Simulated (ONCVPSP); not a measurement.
# An ONCV potential for C, from input to tests

Do these settings give a usable potential? It is generated, then checked for transferability, scattering, ghosts and hardness.

The numbers are computed with ONCVPSP 4.0.1.1 (patched build) (PBEsol, scalar-relativistic, spin-unpolarised reference atom).

### Step 1. Starting point

The settings as typed:

| Property | Result |
| --- | --- |
| element | carbon (C, Z = 6) |
| type | optimised norm-conserving Vanderbilt (ONCV) |
| frozen core | [He] |
| valence charge | 4 |
| reference configuration | 2s2 2p2 |
| partial waves | 2s: rc 1.10 bohr, ncon 4, nbas 7, qcut 6.4 1/bohr, 1 projector; 2p: rc 3.00 bohr, ncon 3, nbas 6, qcut 4.5 1/bohr, 2 projectors, debl 3 Ha; d scattering state at 0.11 Ha: rc 3.15 bohr, ncon 4, nbas 7, qcut 2.7 1/bohr, 2 projectors, debl 1 Ha |
| local potential | polynomial inside 1.00 bohr (lpopt 5, dvloc0 0 Ha) |
| core correction | Teter function, fcfact 3, rcfact 1.65 |

An earlier all-electron run gives the scale for the radii.

All-electron outer shells of the reference configuration (PBEsol, scalar-relativistic, ld1.x):

```json
{"shell": "1s", "level (eV)": "-272.04", "outermost node (bohr)": "–", "outermost maximum (bohr)": "0.18"}
{"shell": "2s", "level (eV)": "-13.65", "outermost node (bohr)": "0.38", "outermost maximum (bohr)": "1.22"}
{"shell": "2p", "level (eV)": "-5.23", "outermost node (bohr)": "–", "outermost maximum (bohr)": "1.20"}
```

### Step 2. Generation

C.dat

```
# ATOM AND REFERENCE CONFIGURATION
# atsym  z   nc   nv     iexc    psfile
  C 6.00    1    2  -116133      upf
#
#   n    l    f
    1    0    2.00
    2    0    2.00
    2    1    2.00
#
# PSEUDOPOTENTIAL AND OPTIMIZATION
# lmax
    2
#
#   l,   rc,      ep,       ncon, nbas, qcut
    0    1.10    0.00    4    7    6.40
    1    3.00    0.00    3    6    4.50
    2    3.15    0.11    4    7    2.70
#
# LOCAL POTENTIAL
# lloc, lpopt,  rc(5),   dvloc0
    4    5    1.00    0.00
#
# VANDERBILT-KLEINMAN-BYLANDER PROJECTORs
# l, nproj, debl
    0    1    1.70
    1    2    3.00
    2    2    1.00
#
# MODEL CORE CHARGE
# icmod, fcfact, rcfact
    3    3.00    1.65
#
# LOG DERIVATIVE ANALYSIS
# epsh1, epsh2, depsh
   -2.00    5.00    0.02
#
# OUTPUT GRID
# rlmax, drl
    6.00    0.01
#
# TEST CONFIGURATIONS
# ncnf
    4
# nvcnf
#   n    l    f
    2
    2    0    2.00
    2    1    1.00
#
    2
    2    0    2.00
    2    1    0.00
#
    2
    2    0    1.00
    2    1    0.00
#
    2
    2    0    1.00
    2    1    3.00
#
```

On the command line:

```
$ oncvpsp.x < C.dat > C.out
```

Output in C.out (without the consistency checks and plot data):

```text
ONCVPSP  (Optimized Norm-Conservinng Vanderbilt PSeudopotential)
scalar-relativistic version 4.0.1.1, modified

#   n    l    f        energy (Ha)
    1    0    2.00    -9.9974744E+00
    2    0    2.00    -5.0156560E-01
    2    1    2.00    -1.9233060E-01

Reference configufation results
  iterations    25
  all-electron total energy (Ha)   -3.75933575D+01

Begin loop to  construct optimized pseudo wave functions
and semi-local pseudopoentials for all angular momenta

Calculating optimized projector #   1

 for l=   0

    Fraction of norm inside rc  0.267693
    Optimizing pswf for qcut=   6.41 a_B^-1,  ecut=  20.57 Ha
    Residual kinetic energy error=  6.50D-04 Ha

    Energy error per electron        Cutoff
         Ha          eV             Ha
         0.01000     0.27211       12.31
         0.00100     0.02721       19.27
         0.00010     0.00272       63.41
         0.00001     0.00027       94.15

   Wellstate for l =  1  n =  6
     eigenvalue =   2.8077
     asymptotic potential =   3.3077
     half-point radius =  5.4589

Calculating optimized projector #   1

 for l=   1

    Fraction of norm inside rc  0.886750
    Optimizing pswf for qcut=   4.50 a_B^-1,  ecut=  10.13 Ha
    Residual kinetic energy error=  1.39D-06 Ha

    Energy error per electron        Cutoff
         Ha          eV             Ha
         0.01000     0.27211        5.18
         0.00100     0.02721        6.78
         0.00010     0.00272        8.13
         0.00001     0.00027        9.18

Calculating optimized projector #   2

 for l=   1

    Fraction of norm inside rc  0.201327
    Optimizing pswf for qcut=   4.50 a_B^-1,  ecut=  10.13 Ha
    Residual kinetic energy error=  4.56D-04 Ha

    Energy error per electron        Cutoff
         Ha          eV             Ha
         0.01000     0.27211        8.01
         0.00100     0.02721        9.57
         0.00010     0.00272       18.13
         0.00001     0.00027       38.88

   Wellstate for l =  2  n =  3
     eigenvalue =   0.1100
     asymptotic potential =   0.6100
     half-point radius = 14.5396

   Wellstate for l =  2  n =  5
     eigenvalue =   1.1100
     asymptotic potential =   1.6100
     half-point radius =  6.9698

Calculating optimized projector #   1

 for l=   2

    Fraction of norm inside rc  0.028971
    Optimizing pswf for qcut=   2.70 a_B^-1,  ecut=   3.65 Ha
    Residual kinetic energy error=  1.66D-05 Ha

    Energy error per electron        Cutoff
         Ha          eV             Ha
         0.01000     0.27211        0.35
         0.00100     0.02721        1.13
         0.00010     0.00272        2.51
         0.00001     0.00027        4.19

Calculating optimized projector #   2

 for l=   2

    Fraction of norm inside rc  0.234889
    Optimizing pswf for qcut=   2.70 a_B^-1,  ecut=   3.65 Ha
    Residual kinetic energy error=  9.21D-03 Ha

    Energy error per electron        Cutoff
         Ha          eV             Ha
         0.01000     0.27211        3.51
         0.00100     0.02721        5.59
         0.00010     0.00272       16.70
         0.00001     0.00027       21.61

Construct Vanderbilt / Kleinmman-Bylander projectors

B matrix Hermiticity error, ll=   1
   1   2   -2.7680E-05

  Orthonormal projector coefficients -4.5607E+00 -6.3279E-01

B matrix Hermiticity error, ll=   2
   1   2   -2.9177E-06

  Orthonormal projector coefficients -7.3156E+00 -8.5831E-01

Model core correction analysis
  based on d2Exc/dn_idn_j

d2excae - all-electron derivatives

   -5.004443D-02   -4.286512D-02
   -4.286881D-02   -4.054917D-02

d2excps - pseudofunction derivatives with no core correction

   -5.120104D-02   -4.314065D-02
   -4.314328D-02   -4.034646D-02

rms 2nd derivative error    6.184810E-04

rmatch, rhocmatch    0.6031    1.7681

Teter function model core charge with specified parameters

d2excps - pseudofunction derivatives with core correction

   -4.793628D-02   -4.160792D-02
   -4.160948D-02   -3.959282D-02

rms 2nd derivative error    1.459915E-03

Pseudoatom total energy   -5.223592

Diagnostic tests using Vanderbilt-Kleinman-Bylander pseudopotentials
  1 or more projectors used as specified by nproj input data

   l    rcore       rmatch      e in        delta e   norm test  slope test

   0   1.1035545   1.1370608  -0.5015656  -0.0000048   1.0000002   0.9999646

   1   3.0147724   3.1063074  -0.1923306  -0.0000030   1.0000115   1.0000039
   1   3.0147724   3.1063074   2.8076694   0.0002041   1.0004727   1.0004727

   2   3.1625571   3.2585792   0.1100000   0.0000005   0.9999957   0.9999957
   2   3.1625571   3.2585792   1.1100000   0.0000002   0.9999865   0.9999865

 Testing for bound ghosts
   n   l    E NL Schr. Eq   E Basis Diag.   E Cutoff

   1   0       -0.501570       -0.456335    102.32

   2   1       -0.192334       -0.192236     17.05

       2                       -1.936486     25.47  WARNING - GHOST(-)

 Testing for highly-localized positive-energy ghosts
       l    <radius>/rc     E Basis Diag.   E Cutoff

       1        0.435912        3.214210     17.05  WARNING - GHOST(+)

Test configuration 0

   n   l     f        eae           eps        diff
   1   0  2.0000   -9.99747441
   2   0  2.0000   -0.50156560   -0.50157043   -4.83D-06
   2   1  2.0000   -0.19233060   -0.19233358   -2.98D-06

    Total energies and differences
      AE_ref= -3.75933575D+01  AE_tst= -3.75933575D+01  dif=  0.00D+00
      PS_ref= -5.22359177D+00  PS_tst= -5.22359177D+00  dif=  8.88D-16
      PSP excitation error= -8.88D-16

Test configuration 1

   n   l     f        eae           eps        diff
   1   0  2.0000  -10.54785737
   2   0  2.0000   -0.94151944   -0.93406045    7.46D-03
   2   1  1.0000   -0.62131130   -0.60266922    1.86D-02

    Total energies and differences
      AE_ref= -3.75933575D+01  AE_tst= -3.71968820D+01  dif=  3.96D-01
      PS_ref= -5.22359177D+00  PS_tst= -4.83371046D+00  dif=  3.90D-01
      PSP excitation error=  6.59D-03

Test configuration 2

   n   l     f        eae           eps        diff
   1   0  2.0000  -11.28617539
   2   0  2.0000   -1.47651988   -1.43617594    4.03D-02

    Total energies and differences
      AE_ref= -3.75933575D+01  AE_tst= -3.63142155D+01  dif=  1.28D+00
      PS_ref= -5.22359177D+00  PS_tst= -3.99572952D+00  dif=  1.23D+00
      PSP excitation error=  5.13D-02

Test configuration 3

   n   l     f        eae           eps        diff
   1   0  2.0000  -12.14149460
   2   0  1.0000   -2.05186602   -2.00250219    4.94D-02

    Total energies and differences
      AE_ref= -3.75933575D+01  AE_tst= -3.45515773D+01  dif=  3.04D+00
      PS_ref= -5.22359177D+00  PS_tst= -2.27805768D+00  dif=  2.95D+00
      PSP excitation error=  9.62D-02

Test configuration 4

   n   l     f        eae           eps        diff
   1   0  2.0000  -10.03223772
   2   0  1.0000   -0.51835365   -0.52741178   -9.06D-03
   2   1  3.0000   -0.20829032   -0.21346860   -5.18D-03

    Total energies and differences
      AE_ref= -3.75933575D+01  AE_tst= -3.72836880D+01  dif=  3.10D-01
      PS_ref= -5.22359177D+00  PS_tst= -4.91196673D+00  dif=  3.12D-01
      PSP excitation error= -1.96D-03
```

It took 3.5 s on 1 thread of Neoverse-V1, shared host.

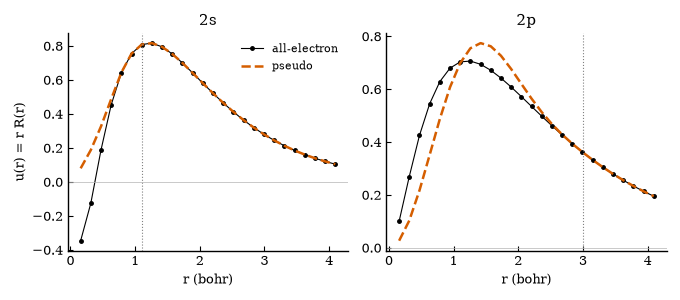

Bound waves of the atom and their pseudo partners (2s, 2p), with the matching radii dotted. The curves join 26 sampled radii.

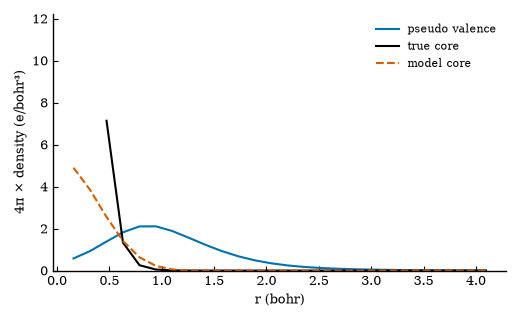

Valence density, true core and model core. The true core is left out near the nucleus, where the program caps it.

### Step 3. Transferability, from the output's test configurations

Excitation and ionisation energies from 2s2 2p2, with the error of the potential.

| valence configuration | charge | ΔE all-electron (eV) | error AE − PS (meV) |
| --- | --- | --- | --- |
| 2s2 2p1 | +1 | 10.789 | +179 |
| 2s2 2p0 | +2 | 34.808 | +1396 |
| 2s1 2p0 | +3 | 82.770 | +2618 |
| 2s1 2p3 | 0 | 8.426 | -53 |

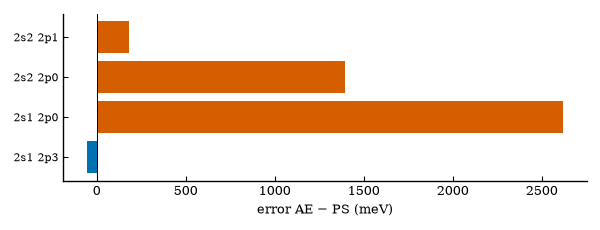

Error of the potential in each test configuration.

### Step 4. Scattering by logarithmic derivatives

Taken from the files of the generation run. The phase is arctan(r·R′/R) of the radial function R, unwrapped, with energies in Ha. A pole is an energy at which the radial function vanishes at the test radius. The pseudo phase is shifted by a multiple of π to meet the all-electron one at the reference energy. Levels narrower than the energy grid can be missing from the poles. The last column is the largest difference on the grid between −0.5 and +0.5 Ha.

| channel | radius (bohr) | reference (Ha) | poles AE | poles PS | window around the reference with phases within 0.05 rad (Ha) | largest difference near zero (rad) |
| --- | --- | --- | --- | --- | --- | --- |
| s | 1.12 | -0.50 | 4.44 | 3.73 | below 3.9 | 0.003 |
| p | 3.05 | -0.19 | -0.09, 1.55, 4.32 | -0.09, 1.68, 3.19 | below 0.2 | 0.199 |
| d | 3.20 | 0.11 | 1.02, 3.04 | -1.93, 1.02, 3.79 | -1.9 to 1.6 | 0.002 |

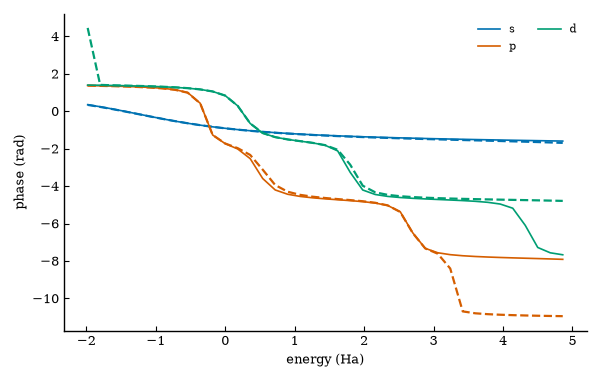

All-electron (solid) and pseudo (dashed) phases against energy.

### Step 5. Convergence and ghost test

From the same output: the cutoffs (Ha) at which the residual kinetic energy of the hardest occupied pseudo-wave falls to 1 and 0.1 mHa per electron are 19 Ha and 63 Ha.

The program's own ghost test: GHOST(-) flagged for d at -52.7 eV; GHOST(+) flagged for p at 87.5 eV.

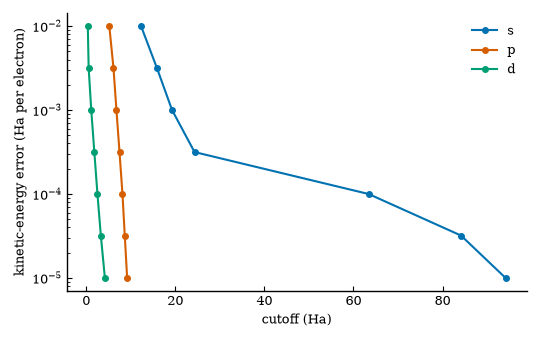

Convergence profile of the first projector's wave in each channel.

### Step 6. What came out

| quantity | value |
| --- | --- |
| cutoffs for 1 and 0.1 mHa per electron, occupied waves | 19 Ha and 63 Ha |
| bound ghosts | d at -52.69 eV |
| GHOST(+) flags | p at 87 eV |
| largest test error (AE − PS) | +2618 meV, for 2s1 2p0 |
| largest phase difference near zero energy, channels read | 0.199 rad |
| rms error of d²Exc/dn², without and with the model core | 0.62 and 1.46 mHa |

In words: A bound ghost (d) makes it unfit for use: electrons can fall into a state that the atom doesn't have. By total energies transferability is poor: the largest error is 2618 meV on 82.8 eV, for 2s1 2p0. That test lies far up in energy; among those under 40 eV, nearer to bonding, the largest error is 1396 meV. By its cutoff, 19 Ha for the looser tolerance, it is of middling hardness. The tighter tolerance needs 63 Ha, and converged work needs a cutoff nearer that. At the looser tolerance the 2s wave is the slowest; 2p needs 7 Ha. Near zero energy the largest phase difference among the channels read is 0.20 rad, in the p channel (at the energies tabulated). The program also flags highly localised states, GHOST(+) (p).
